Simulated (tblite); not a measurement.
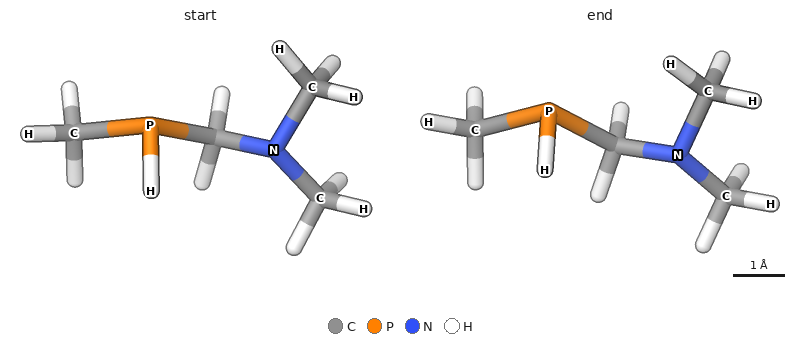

The structure of C4H12NP before (left) and after (right) a relaxation, at one scale.

The picture is a stick view, seen at a tilt.

Theory: tblite 0.8.0, GFN2-xTB geometry optimisation, gas phase. 

### Summarise the run.

An H atom moves most after the best rigid fit: 0.48 Å. Largest moves by element: H 0.48 Å, P 0.28 Å, C 0.21 Å, N 0.14 Å. Some distances before and after: C–P 1.830 → 1.867 Å, C–N 1.478 → 1.445 Å, C–H 1.090 → 1.109 Å, C–H 1.106 → 1.090 Å. Bond angles that change, for instance: P–C–N 99.1° → 110.4°, P–C–H 114.8° → 108.2°, C–P–H 97.8° → 94.3°. Among other motions, groups turn about C–N by about 20°. The energy falls by 4.54 kcal/mol in 91 geometry steps.
